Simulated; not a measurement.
**TaH$_{3}$SCl$_{3}$OF: molecular dynamics (part 1 of 3)**

- system: TaH$_{3}$SCl$_{3}$OF
- method: RKS PBE/def2-SVP

It belongs to a series of runs on one base structure; here: dynamics from the highest image of the converged band.

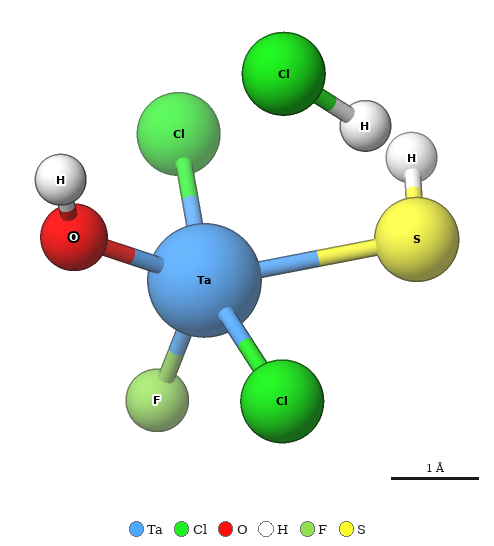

Figure 1. The input geometry (ball-and-stick view, seen at a tilt). Sticks mark near contacts.

## Input file
```yaml
crystal:
  periodic: [false, false, false]
  atoms:
    - { symbol: Ta, position_ang: [-0.379008, -0.29911, 0.191024] }
    - { symbol: Cl, position_ang: [2.533989, -1.430406, -0.658318] }
    - { symbol: Cl, position_ang: [0.860313, 1.196171, 1.507759] }
    - { symbol: O, position_ang: [0.08717, 0.510245, -1.442149] }
    - { symbol: H, position_ang: [0.86314, 0.446136, -2.030128] }
    - { symbol: F, position_ang: [-2.044502, 0.382336, 0.668855] }
    - { symbol: Cl, position_ang: [-1.238766, -2.245548, -0.809807] }
    - { symbol: S, position_ang: [0.509812, -1.846971, 1.951628] }
    - { symbol: H, position_ang: [-0.002463, -3.024805, 1.490269] }
    - { symbol: H, position_ang: [2.006714, -1.802448, 0.547167] }
basis:
  gaussian: { orbitals: def2-SVP }
hamiltonian:
  xc: pbe
md:
  timestep: 0.5
  n_steps: 200
  ensemble: nve
  temperature: 300.0
  initial_velocities: maxwell_boltzmann
  seed: 5345
```

Run on 4 threads of Arm Neoverse V1, 24 GiB of memory available, shared host.

Command:
```bash
dft run input.yaml --threads 4 --pin off --max-ram 5120MiB --backend cpu --events-out ev --progress --plain --runs-dir out
```

## What the program printed
```
Engine: dft, aarch64-unknown-linux-gnu
Functional definition: PBE
  parameter kappa = 0.804
  parameter beta = 0.06672455060314922
  exchange = pbe_x(kappa = kappa, mu = beta*pi^2/3)
  correlation = pbe_c(beta = beta)
1559 factors; their error is unknown
mean field evaluation 1: about -54724.7659 eV, gradient 6.8e1 eV
mean field evaluation 2: about -54533.8996 eV, gradient 2.6e2 eV
mean field evaluation 4: about -54732.1825 eV, gradient 2.3e1 eV
mean field evaluation 8: about -54733.3739 eV, gradient 3.1e-1 eV
mean field evaluation 16: about -54733.2839 eV, gradient 2.2e-3 eV
mean field -54733.28394584 eV, -2011.4110854573 hartree, gradient 5.7e-5 eV, S^2 0.000000; 0 other end points of the search recorded, 0 dependent functions left out
the calculation of the forces begins
reference -54733.28400874 eV, -2011.4110877688 hartree; 50, 50 occupied and 97, 97 virtual orbitals, 1559 factors
md step     0: t =     0.00 fs  T =   300.0 K  F+E_penalty+E_count = -54733.28394584 eV  E_kin = 0.310224 eV  conserved = -54732.97372184 eV  (33 SCF iters)
these checks for a lower state are left out or cut short: starts, cluster_reference, orbital_swaps, neighbouring_geometries, increment
1559 factors; their error is unknown
mean field -54733.28173143 eV, -2011.4110040793 hartree, gradient 1.6e-5 eV, S^2 0.000000; 0 other end points of the search recorded, 0 dependent functions left out
the calculation of the forces begins
reference -54733.28179435 eV, -2011.4110063915 hartree; 50, 50 occupied and 97, 97 virtual orbitals, 1559 factors
md step     1: t =     0.50 fs  T =   297.9 K  F+E_penalty+E_count = -54733.28173143 eV  E_kin = 0.308058 eV  conserved = -54732.97367306 eV  (34 SCF iters)
[... from here on the SCF iterations and repeated set-up lines of each step are left out, up to the last step ...]
md step     2: t =     1.00 fs  T =   292.4 K  F+E_penalty+E_count = -54733.27586334 eV  E_kin = 0.302315 eV  conserved = -54732.97354880 eV  (34 SCF iters)
md step     3: t =     1.50 fs  T =   285.2 K  F+E_penalty+E_count = -54733.26828670 eV  E_kin = 0.294886 eV  conserved = -54732.97340077 eV  (33 SCF iters)
md step     4: t =     2.00 fs  T =   278.6 K  F+E_penalty+E_count = -54733.26132857 eV  E_kin = 0.288046 eV  conserved = -54732.97328245 eV  (33 SCF iters)
md step     5: t =     2.50 fs  T =   274.3 K  F+E_penalty+E_count = -54733.25685662 eV  E_kin = 0.283625 eV  conserved = -54732.97323167 eV  (33 SCF iters)
md step     6: t =     3.00 fs  T =   273.1 K  F+E_penalty+E_count = -54733.25566531 eV  E_kin = 0.282401 eV  conserved = -54732.97326468 eV  (33 SCF iters)
md step     7: t =     3.50 fs  T =   274.5 K  F+E_penalty+E_count = -54733.25723129 eV  E_kin = 0.283863 eV  conserved = -54732.97336850 eV  (33 SCF iters)
md step     8: t =     4.00 fs  T =   277.0 K  F+E_penalty+E_count = -54733.25992020 eV  E_kin = 0.286416 eV  conserved = -54732.97350443 eV  (33 SCF iters)
md step     9: t =     4.50 fs  T =   278.5 K  F+E_penalty+E_count = -54733.26160936 eV  E_kin = 0.287993 eV  conserved = -54732.97361617 eV  (34 SCF iters)
md step    10: t =     5.00 fs  T =   277.5 K  F+E_penalty+E_count = -54733.26056432 eV  E_kin = 0.286912 eV  conserved = -54732.97365280 eV  (34 SCF iters)
md step    11: t =     5.50 fs  T =   273.3 K  F+E_penalty+E_count = -54733.25622435 eV  E_kin = 0.282630 eV  conserved = -54732.97359403 eV  (34 SCF iters)
md step    12: t =     6.00 fs  T =   266.9 K  F+E_penalty+E_count = -54733.24948544 eV  E_kin = 0.276014 eV  conserved = -54732.97347124 eV  (34 SCF iters)
md step    13: t =     6.50 fs  T =   260.0 K  F+E_penalty+E_count = -54733.24221006 eV  E_kin = 0.268855 eV  conserved = -54732.97335512 eV  (33 SCF iters)
md step    14: t =     7.00 fs  T =   254.2 K  F+E_penalty+E_count = -54733.23615573 eV  E_kin = 0.262843 eV  conserved = -54732.97331253 eV  (33 SCF iters)
md step    15: t =     7.50 fs  T =   250.1 K  F+E_penalty+E_count = -54733.23197419 eV  E_kin = 0.258614 eV  conserved = -54732.97335976 eV  (33 SCF iters)
md step    16: t =     8.00 fs  T =   247.1 K  F+E_penalty+E_count = -54733.22896364 eV  E_kin = 0.255510 eV  conserved = -54732.97345343 eV  (34 SCF iters)
md step    17: t =     8.50 fs  T =   243.9 K  F+E_penalty+E_count = -54733.22570836 eV  E_kin = 0.252182 eV  conserved = -54732.97352647 eV  (34 SCF iters)
md step    18: t =     9.00 fs  T =   239.4 K  F+E_penalty+E_count = -54733.22108752 eV  E_kin = 0.247553 eV  conserved = -54732.97353424 eV  (33 SCF iters)
md step    19: t =     9.50 fs  T =   233.5 K  F+E_penalty+E_count = -54733.21496567 eV  E_kin = 0.241490 eV  conserved = -54732.97347580 eV  (34 SCF iters)
md step    20: t =    10.00 fs  T =   227.1 K  F+E_penalty+E_count = -54733.20822870 eV  E_kin = 0.234844 eV  conserved = -54732.97338464 eV  (34 SCF iters)
md step    21: t =    10.50 fs  T =   221.4 K  F+E_penalty+E_count = -54733.20228603 eV  E_kin = 0.228981 eV  conserved = -54732.97330486 eV  (34 SCF iters)
md step    22: t =    11.00 fs  T =   217.7 K  F+E_penalty+E_count = -54733.19838399 eV  E_kin = 0.225112 eV  conserved = -54732.97327179 eV  (34 SCF iters)
md step    23: t =    11.50 fs  T =   216.4 K  F+E_penalty+E_count = -54733.19704092 eV  E_kin = 0.223739 eV  conserved = -54732.97330214 eV  (33 SCF iters)
md step    24: t =    12.00 fs  T =   217.0 K  F+E_penalty+E_count = -54733.19778018 eV  E_kin = 0.224390 eV  conserved = -54732.97339039 eV  (33 SCF iters)
md step    25: t =    12.50 fs  T =   218.3 K  F+E_penalty+E_count = -54733.19922285 eV  E_kin = 0.225714 eV  conserved = -54732.97350876 eV  (34 SCF iters)
md step    26: t =    13.00 fs  T =   218.5 K  F+E_penalty+E_count = -54733.19952830 eV  E_kin = 0.225915 eV  conserved = -54732.97361375 eV  (34 SCF iters)
md step    27: t =    13.50 fs  T =   216.1 K  F+E_penalty+E_count = -54733.19708912 eV  E_kin = 0.223432 eV  conserved = -54732.97365678 eV  (33 SCF iters)
md step    28: t =    14.00 fs  T =   210.5 K  F+E_penalty+E_count = -54733.19128684 eV  E_kin = 0.217682 eV  conserved = -54732.97360513 eV  (33 SCF iters)
md step    29: t =    14.50 fs  T =   202.6 K  F+E_penalty+E_count = -54733.18298213 eV  E_kin = 0.209517 eV  conserved = -54732.97346473 eV  (34 SCF iters)
md step    30: t =    15.00 fs  T =   194.5 K  F+E_penalty+E_count = -54733.17438678 eV  E_kin = 0.201095 eV  conserved = -54732.97329192 eV  (34 SCF iters)
md step    31: t =    15.50 fs  T =   188.6 K  F+E_penalty+E_count = -54733.16817699 eV  E_kin = 0.195004 eV  conserved = -54732.97317290 eV  (32 SCF iters)
md step    32: t =    16.00 fs  T =   186.7 K  F+E_penalty+E_count = -54733.16618384 eV  E_kin = 0.193011 eV  conserved = -54732.97317243 eV  (33 SCF iters)
md step    33: t =    16.50 fs  T =   188.7 K  F+E_penalty+E_count = -54733.16841486 eV  E_kin = 0.195124 eV  conserved = -54732.97329078 eV  (33 SCF iters)
md step    34: t =    17.00 fs  T =   193.0 K  F+E_penalty+E_count = -54733.17305112 eV  E_kin = 0.199588 eV  conserved = -54732.97346326 eV  (34 SCF iters)
md step    35: t =    17.50 fs  T =   197.1 K  F+E_penalty+E_count = -54733.17741909 eV  E_kin = 0.203815 eV  conserved = -54732.97360448 eV  (34 SCF iters)
md step    36: t =    18.00 fs  T =   198.9 K  F+E_penalty+E_count = -54733.17928918 eV  E_kin = 0.205630 eV  conserved = -54732.97365870 eV  (34 SCF iters)
md step    37: t =    18.50 fs  T =   197.4 K  F+E_penalty+E_count = -54733.17775565 eV  E_kin = 0.204136 eV  conserved = -54732.97361958 eV  (34 SCF iters)
md step    38: t =    19.00 fs  T =   193.3 K  F+E_penalty+E_count = -54733.17336979 eV  E_kin = 0.199851 eV  conserved = -54732.97351900 eV  (33 SCF iters)
md step    39: t =    19.50 fs  T =   187.9 K  F+E_penalty+E_count = -54733.16766450 eV  E_kin = 0.194260 eV  conserved = -54732.97340443 eV  (34 SCF iters)
md step    40: t =    20.00 fs  T =   182.9 K  F+E_penalty+E_count = -54733.16241685 eV  E_kin = 0.189098 eV  conserved = -54732.97331857 eV  (34 SCF iters)
md step    41: t =    20.50 fs  T =   179.6 K  F+E_penalty+E_count = -54733.15896769 eV  E_kin = 0.185679 eV  conserved = -54732.97328877 eV  (34 SCF iters)
md step    42: t =    21.00 fs  T =   178.4 K  F+E_penalty+E_count = -54733.15778893 eV  E_kin = 0.184469 eV  conserved = -54732.97332034 eV  (33 SCF iters)
md step    43: t =    21.50 fs  T =   178.9 K  F+E_penalty+E_count = -54733.15839369 eV  E_kin = 0.184997 eV  conserved = -54732.97339711 eV  (33 SCF iters)
md step    44: t =    22.00 fs  T =   180.0 K  F+E_penalty+E_count = -54733.15960096 eV  E_kin = 0.186117 eV  conserved = -54732.97348375 eV  (34 SCF iters)
md step    45: t =    22.50 fs  T =   180.4 K  F+E_penalty+E_count = -54733.16009731 eV  E_kin = 0.186561 eV  conserved = -54732.97353652 eV  (34 SCF iters)
md step    46: t =    23.00 fs  T =   179.5 K  F+E_penalty+E_count = -54733.15911471 eV  E_kin = 0.185591 eV  conserved = -54732.97352325 eV  (34 SCF iters)
md step    47: t =    23.50 fs  T =   177.4 K  F+E_penalty+E_count = -54733.15690842 eV  E_kin = 0.183462 eV  conserved = -54732.97344609 eV  (33 SCF iters)
md step    48: t =    24.00 fs  T =   175.4 K  F+E_penalty+E_count = -54733.15469251 eV  E_kin = 0.181341 eV  conserved = -54732.97335145 eV  (34 SCF iters)
md step    49: t =    24.50 fs  T =   174.7 K  F+E_penalty+E_count = -54733.15391705 eV  E_kin = 0.180610 eV  conserved = -54732.97330727 eV  (34 SCF iters)
md step    50: t =    25.00 fs  T =   175.9 K  F+E_penalty+E_count = -54733.15524237 eV  E_kin = 0.181887 eV  conserved = -54732.97335581 eV  (34 SCF iters)
md step    51: t =    25.50 fs  T =   178.4 K  F+E_penalty+E_count = -54733.15791270 eV  E_kin = 0.184434 eV  conserved = -54732.97347823 eV  (34 SCF iters)
md step    52: t =    26.00 fs  T =   180.3 K  F+E_penalty+E_count = -54733.16004265 eV  E_kin = 0.186438 eV  conserved = -54732.97360489 eV  (34 SCF iters)
md step    53: t =    26.50 fs  T =   179.9 K  F+E_penalty+E_count = -54733.15966406 eV  E_kin = 0.186000 eV  conserved = -54732.97366389 eV  (34 SCF iters)
md step    54: t =    27.00 fs  T =   176.2 K  F+E_penalty+E_count = -54733.15582905 eV  E_kin = 0.182205 eV  conserved = -54732.97362360 eV  (34 SCF iters)
md step    55: t =    27.50 fs  T =   169.8 K  F+E_penalty+E_count = -54733.14911295 eV  E_kin = 0.175609 eV  conserved = -54732.97350420 eV  (34 SCF iters)
md step    56: t =    28.00 fs  T =   162.4 K  F+E_penalty+E_count = -54733.14132944 eV  E_kin = 0.167971 eV  conserved = -54732.97335838 eV  (34 SCF iters)
md step    57: t =    28.50 fs  T =   156.2 K  F+E_penalty+E_count = -54733.13472524 eV  E_kin = 0.161481 eV  conserved = -54732.97324419 eV  (34 SCF iters)
md step    58: t =    29.00 fs  T =   152.7 K  F+E_penalty+E_count = -54733.13107599 eV  E_kin = 0.157873 eV  conserved = -54732.97320285 eV  (33 SCF iters)
md step    59: t =    29.50 fs  T =   152.6 K  F+E_penalty+E_count = -54733.13102966 eV  E_kin = 0.157781 eV  conserved = -54732.97324831 eV  (33 SCF iters)
md step    60: t =    30.00 fs  T =   155.2 K  F+E_penalty+E_count = -54733.13387715 eV  E_kin = 0.160512 eV  conserved = -54732.97336554 eV  (34 SCF iters)
md step    61: t =    30.50 fs  T =   158.9 K  F+E_penalty+E_count = -54733.13778713 eV  E_kin = 0.164272 eV  conserved = -54732.97351492 eV  (34 SCF iters)
md step    62: t =    31.00 fs  T =   161.3 K  F+E_penalty+E_count = -54733.14043681 eV  E_kin = 0.166795 eV  conserved = -54732.97364195 eV  (34 SCF iters)
md step    63: t =    31.50 fs  T =   160.7 K  F+E_penalty+E_count = -54733.13987653 eV  E_kin = 0.166184 eV  conserved = -54732.97369298 eV  (34 SCF iters)
md step    64: t =    32.00 fs  T =   156.4 K  F+E_penalty+E_count = -54733.13535943 eV  E_kin = 0.161720 eV  conserved = -54732.97363912 eV  (34 SCF iters)
md step    65: t =    32.50 fs  T =   149.2 K  F+E_penalty+E_count = -54733.12776731 eV  E_kin = 0.154270 eV  conserved = -54732.97349757 eV  (34 SCF iters)
md step    66: t =    33.00 fs  T =   141.2 K  F+E_penalty+E_count = -54733.11931475 eV  E_kin = 0.145980 eV  conserved = -54732.97333462 eV  (34 SCF iters)
md step    67: t =    33.50 fs  T =   134.7 K  F+E_penalty+E_count = -54733.11252361 eV  E_kin = 0.139291 eV  conserved = -54732.97323299 eV  (33 SCF iters)
md step    68: t =    34.00 fs  T =   131.3 K  F+E_penalty+E_count = -54733.10896745 eV  E_kin = 0.135727 eV  conserved = -54732.97324003 eV  (33 SCF iters)
md step    69: t =    34.50 fs  T =   130.8 K  F+E_penalty+E_count = -54733.10855595 eV  E_kin = 0.135219 eV  conserved = -54732.97333660 eV  (34 SCF iters)
md step    70: t =    35.00 fs  T =   131.9 K  F+E_penalty+E_count = -54733.10981290 eV  E_kin = 0.136357 eV  conserved = -54732.97345545 eV  (34 SCF iters)
md step    71: t =    35.50 fs  T =   132.8 K  F+E_penalty+E_count = -54733.11088565 eV  E_kin = 0.137355 eV  conserved = -54732.97353034 eV  (34 SCF iters)
md step    72: t =    36.00 fs  T =   132.5 K  F+E_penalty+E_count = -54733.11056410 eV  E_kin = 0.137031 eV  conserved = -54732.97353359 eV  (34 SCF iters)
md step    73: t =    36.50 fs  T =   130.8 K  F+E_penalty+E_count = -54733.10873439 eV  E_kin = 0.135254 eV  conserved = -54732.97348026 eV  (34 SCF iters)
md step    74: t =    37.00 fs  T =   128.4 K  F+E_penalty+E_count = -54733.10617842 eV  E_kin = 0.132770 eV  conserved = -54732.97340816 eV  (34 SCF iters)
md step    75: t =    37.50 fs  T =   126.3 K  F+E_penalty+E_count = -54733.10399992 eV  E_kin = 0.130645 eV  conserved = -54732.97335535 eV  (34 SCF iters)
md step    76: t =    38.00 fs  T =   125.4 K  F+E_penalty+E_count = -54733.10302594 eV  E_kin = 0.129680 eV  conserved = -54732.97334568 eV  (33 SCF iters)
md step    77: t =    38.50 fs  T =   125.8 K  F+E_penalty+E_count = -54733.10342000 eV  E_kin = 0.130036 eV  conserved = -54732.97338382 eV  (33 SCF iters)
md step    78: t =    39.00 fs  T =   126.8 K  F+E_penalty+E_count = -54733.10460060 eV  E_kin = 0.131145 eV  conserved = -54732.97345573 eV  (34 SCF iters)
md step    79: t =    39.50 fs  T =   127.6 K  F+E_penalty+E_count = -54733.10546537 eV  E_kin = 0.131934 eV  conserved = -54732.97353158 eV  (34 SCF iters)
md step    80: t =    40.00 fs  T =   127.0 K  F+E_penalty+E_count = -54733.10486566 eV  E_kin = 0.131292 eV  conserved = -54732.97357381 eV  (34 SCF iters)
md step    81: t =    40.50 fs  T =   124.4 K  F+E_penalty+E_count = -54733.10220141 eV  E_kin = 0.128652 eV  conserved = -54732.97354989 eV  (34 SCF iters)
md step    82: t =    41.00 fs  T =   120.4 K  F+E_penalty+E_count = -54733.09791104 eV  E_kin = 0.124458 eV  conserved = -54732.97345352 eV  (33 SCF iters)
md step    83: t =    41.50 fs  T =   116.3 K  F+E_penalty+E_count = -54733.09354187 eV  E_kin = 0.120222 eV  conserved = -54732.97331968 eV  (34 SCF iters)
md step    84: t =    42.00 fs  T =   114.1 K  F+E_penalty+E_count = -54733.09118106 eV  E_kin = 0.117962 eV  conserved = -54732.97321881 eV  (34 SCF iters)
md step    85: t =    42.50 fs  T =   115.2 K  F+E_penalty+E_count = -54733.09237600 eV  E_kin = 0.119159 eV  conserved = -54732.97321706 eV  (34 SCF iters)
md step    86: t =    43.00 fs  T =   119.7 K  F+E_penalty+E_count = -54733.09713917 eV  E_kin = 0.123811 eV  conserved = -54732.97332845 eV  (34 SCF iters)
md step    87: t =    43.50 fs  T =   126.0 K  F+E_penalty+E_count = -54733.10374302 eV  E_kin = 0.130243 eV  conserved = -54732.97349989 eV  (34 SCF iters)
md step    88: t =    44.00 fs  T =   131.4 K  F+E_penalty+E_count = -54733.10952312 eV  E_kin = 0.135878 eV  conserved = -54732.97364514 eV  (34 SCF iters)
md step    89: t =    44.50 fs  T =   133.9 K  F+E_penalty+E_count = -54733.11218891 eV  E_kin = 0.138490 eV  conserved = -54732.97369881 eV  (34 SCF iters)
md step    90: t =    45.00 fs  T =   132.7 K  F+E_penalty+E_count = -54733.11084247 eV  E_kin = 0.137195 eV  conserved = -54732.97364727 eV  (34 SCF iters)
md step    91: t =    45.50 fs  T =   128.3 K  F+E_penalty+E_count = -54733.10622296 eV  E_kin = 0.132700 eV  conserved = -54732.97352298 eV  (33 SCF iters)
md step    92: t =    46.00 fs  T =   122.7 K  F+E_penalty+E_count = -54733.10022889 eV  E_kin = 0.126849 eV  conserved = -54732.97338004 eV  (34 SCF iters)
md step    93: t =    46.50 fs  T =   117.8 K  F+E_penalty+E_count = -54733.09508281 eV  E_kin = 0.121813 eV  conserved = -54732.97326954 eV  (34 SCF iters)
md step    94: t =    47.00 fs  T =   115.4 K  F+E_penalty+E_count = -54733.09252002 eV  E_kin = 0.119295 eV  conserved = -54732.97322497 eV  (33 SCF iters)
md step    95: t =    47.50 fs  T =   116.0 K  F+E_penalty+E_count = -54733.09324479 eV  E_kin = 0.119988 eV  conserved = -54732.97325713 eV  (34 SCF iters)
md step    96: t =    48.00 fs  T =   119.3 K  F+E_penalty+E_count = -54733.09675928 eV  E_kin = 0.123407 eV  conserved = -54732.97335181 eV  (33 SCF iters)
md step    97: t =    48.50 fs  T =   123.9 K  F+E_penalty+E_count = -54733.10159146 eV  E_kin = 0.128119 eV  conserved = -54732.97347295 eV  (34 SCF iters)
md step    98: t =    49.00 fs  T =   127.9 K  F+E_penalty+E_count = -54733.10587158 eV  E_kin = 0.132300 eV  conserved = -54732.97357125 eV  (34 SCF iters)
md step    99: t =    49.50 fs  T =   130.1 K  F+E_penalty+E_count = -54733.10810695 eV  E_kin = 0.134505 eV  conserved = -54732.97360207 eV  (34 SCF iters)
md step   100: t =    50.00 fs  T =   129.9 K  F+E_penalty+E_count = -54733.10786221 eV  E_kin = 0.134312 eV  conserved = -54732.97355012 eV  (33 SCF iters)
md step   101: t =    50.50 fs  T =   128.2 K  F+E_penalty+E_count = -54733.10596839 eV  E_kin = 0.132522 eV  conserved = -54732.97344669 eV  (34 SCF iters)
md step   102: t =    51.00 fs  T =   126.4 K  F+E_penalty+E_count = -54733.10402405 eV  E_kin = 0.130666 eV  conserved = -54732.97335822 eV  (34 SCF iters)
md step   103: t =    51.50 fs  T =   125.8 K  F+E_penalty+E_count = -54733.10338233 eV  E_kin = 0.130039 eV  conserved = -54732.97334357 eV  (33 SCF iters)
md step   104: t =    52.00 fs  T =   126.5 K  F+E_penalty+E_count = -54733.10426862 eV  E_kin = 0.130859 eV  conserved = -54732.97340957 eV  (34 SCF iters)
md step   105: t =    52.50 fs  T =   127.8 K  F+E_penalty+E_count = -54733.10567610 eV  E_kin = 0.132170 eV  conserved = -54732.97350648 eV  (34 SCF iters)
md step   106: t =    53.00 fs  T =   128.2 K  F+E_penalty+E_count = -54733.10610871 eV  E_kin = 0.132542 eV  conserved = -54732.97356708 eV  (34 SCF iters)
md step   107: t =    53.50 fs  T =   126.7 K  F+E_penalty+E_count = -54733.10459701 eV  E_kin = 0.131043 eV  conserved = -54732.97355366 eV  (34 SCF iters)
```

Cost: the PBE/def2-SVP dynamics run behind this (10 atoms in its input) took 8.9 min of wall time on 4 threads of Arm Neoverse V1. The machine was shared, and the program was a development build.
